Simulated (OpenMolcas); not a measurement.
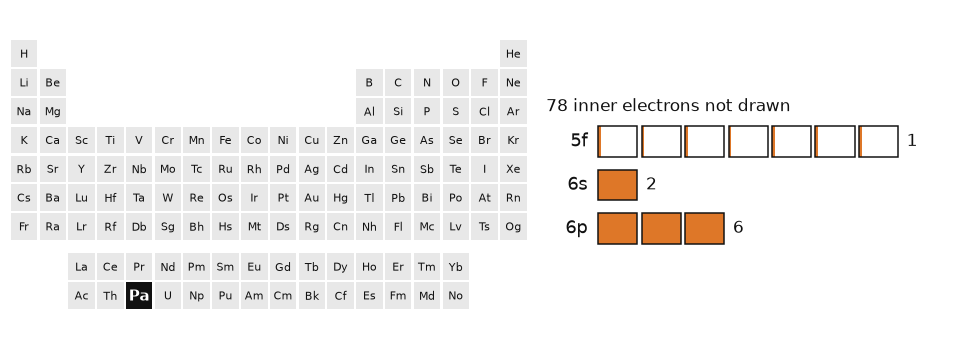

Left, the place of protactinium in the periodic table; right, the outer shells of the leading configuration of the lowest level: a box for each of the 2l + 1 orbitals, shaded by the share of the shell that is filled, with the electron count at the right.

Multiconfigurational calculation for Pa⁴⁺ complex

Pa⁴⁺ with 7 ligands (F; pentagonal bipyramid, 2.28 Å), neutralised by 7 outer point charges of +0.43 e, whose field is part of the energies. Computed at this level: state-averaged SS-CASPT2, IPEA shift 0.25, imaginary shift 0.1 hartree, closed shells 6s 6p of the metal and the valence shells of the ligands correlated, active space 1 electron in the shell 5f, basis ANO-RCC-VDZP on the metal and ANO-RCC-VDZP on the ligands, DKH2 scalar Hamiltonian, spin-orbit coupling by RASSI with atomic mean-field integrals (OpenMolcas).

Output (extracts):
```
--- CASPT2 ---
Orbital specifications:
      -----------------------

      Symmetry species                           1
                                                 a
      Frozen orbitals                           46
      Inactive orbitals                         32
      Active orbitals                            7
      Secondary orbitals                        97
      Deleted orbitals                           0
      Number of basis functions                182
Type of calculation                        SS-CASPT2
      Fock operator                              state-specific
      IPEA shift                                 0.25
      Real shift                                 0.00
      Imaginary shift                            0.10
      The input orbitals will be transformed to quasi-canonical
Reference energy:      -27875.9896527429
      E2 (Non-variational):      -1.7525291287
      Shift correction:          -0.0014919971
      E2 (Variational):          -1.7540211258
      Total energy:          -27877.7436738687
      Residual norm:              0.0000004165
      Reference weight:           0.68172
      Contributions to the CASPT2 correlation energy
      Active & Virtual Only:          0.0000000002
      One Inactive Excited:          -0.0411733761
      Two Inactive Excited:          -1.7113557528
Reference energy:      -27875.9896527424
      E2 (Non-variational):      -1.7525048167
      Shift correction:          -0.0014917651
      E2 (Variational):          -1.7539965818
      Total energy:          -27877.7436493242
      Residual norm:              0.0000004145
      Reference weight:           0.68174
      Contributions to the CASPT2 correlation energy
      Active & Virtual Only:          0.0000000002
      One Inactive Excited:          -0.0411490554
      Two Inactive Excited:          -1.7113557616
::    CASPT2 Root  1     Total energy: -27877.74367387
::    CASPT2 Root  2     Total energy: -27877.74364932
::    CASPT2 Root  3     Total energy: -27877.73770798
::    CASPT2 Root  4     Total energy: -27877.73770814
::    CASPT2 Root  5     Total energy: -27877.73438156
::    CASPT2 Root  6     Total energy: -27877.72711992
::    CASPT2 Root  7     Total energy: -27877.72711981
```

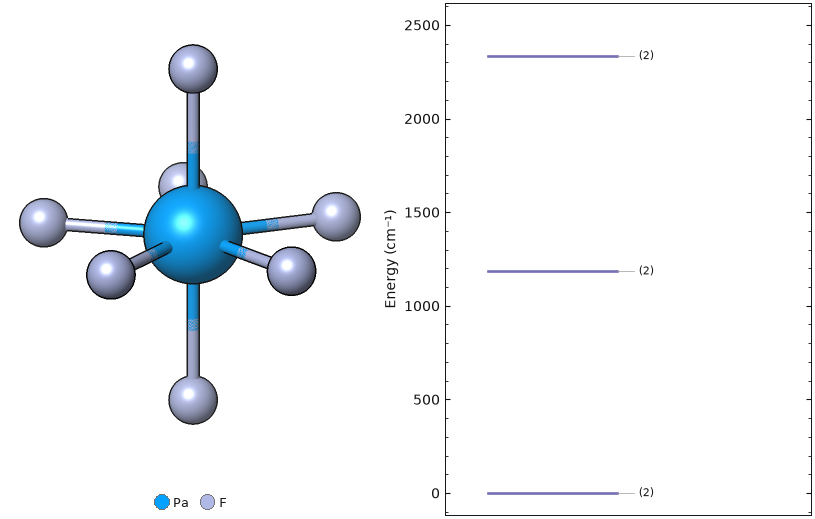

Pa⁴⁺ (5f) with 7 ligands, F⁻, at 2.28 Å (arrangement: pentagonal bipyramid, D5h), axial distortion 1.13, neutralised by outer point charges of +0.43 e, and its levels. Labels give the representation in O, Td, D4 or D3 as the site allows (double group for half-integer spin) where it could be assigned and, in brackets, the degeneracy; spin-free states, where drawn, share the zero of the spin-orbit levels. The ground level is a Kramers doublet, 100 % from states of spin multiplicity 2, effective J = 2.58, with |mJ| = 3/2 the largest share (100 %). Its principal g values are 0.00, 0.00 and 2.36, easy-axis. The next level lies at 1,180 cm⁻¹. The lowest J multiplet spreads over 2,330 cm⁻¹.

Input file:
```
&GATEWAY
Coord
8

Pa 0.0 0.0 0.0
F 2.280000 0.000000 0.000000
F 0.704559 2.168409 0.000000
F -1.844559 1.340150 0.000000
F -1.844559 -1.340150 0.000000
F 0.704559 -2.168409 0.000000
F 0.000000 0.000000 2.576400
F 0.000000 0.000000 -2.576400
Basis=Pa.ANO-RCC-VDZP,F.ANO-RCC-VDZP
Group=NoSym
NoMove
AngMom=0.0 0.0 0.0
AMFI
RICD
XField
7 Angstrom 0
5.080000 0.000000 0.000000 0.428571
1.569807 4.831367 0.000000 0.428571
-4.109807 2.985948 0.000000 0.428571
-4.109807 -2.985948 0.000000 0.428571
1.569807 -4.831367 0.000000 0.428571
0.000000 0.000000 5.376400 0.428571
0.000000 0.000000 -5.376400 0.428571
&SEWARD
&RASSCF
FileOrb=start.orb
Symmetry=1
Spin=2
nActEl=1 0 0
Inactive=78
Ras2=7
CIRoot=7 7 1
SDav=7
CIMx=300
Iter=150 100
PrWF=0.3
OrbListing=Nothing
MaxOrb=0
LevShft=1.0
>>> COPY $Project.JobIph JOB001
&RASSI
NrOfJobIphs=1 7
1 2 3 4 5 6 7
IphNames
JOB001
EJob
SpinOrbit
DIPRint=1.0
SOCoupling=1000.0
Subsets=2
Property=9
'ANGMOM' 1 'ANGMOM' 2 'ANGMOM' 3 'MLTPL  1' 1 'MLTPL  1' 2 'MLTPL  1' 3
'AMFI' 1 'AMFI' 2 'AMFI' 3
SOProperty=3
'ANGMOM' 1 'ANGMOM' 2 'ANGMOM' 3
>>> COPY JOB001 $Project.JobIph
&CASPT2
Multistate=7 1 2 3 4 5 6 7
NoMult
Frozen=46
IPEA=0.25
Imaginary=0.1
MaxIter=60
WThr=0.0 0.3 0.05
PrWF=0.5
NoMix
```

The file start.orb holds starting orbitals from an earlier step. A driver script formed the levels outside the program, from RASSI's spin-orbit matrix and the CASPT2 energies (for multi-state variants, the effective Hamiltonian), averaged over the components of each term or state. The log and the time are those of the CASPT2 step.

Run as:
```bash
OMP_NUM_THREADS=1 MOLCAS_MEM=2457 MOLCAS_PROJECT=a pymolcas a.inp > a.log  # once for each step of the input, in one work folder
```

Results in brief:

```tsv
quantity	value
outcome	converged
energy of the lowest spin-free term	−27877.74366 hartree
energy of the lowest spin-orbit level	−27877.75783 hartree
CASPT2 correlation energy	−1.7540 hartree
largest spread among components of a term	5.4 cm⁻¹
lowest reference weight	0.682
hardware	1 thread of AMD EPYC (Zen 3), 16 GiB of memory available, shared host
wall time	2.5 min
peak memory	1.3 GiB
```

Remarks:

Limits: covalent bonds, ligand orbitals missing from the active space; distances are set from ionic radii, not optimised.
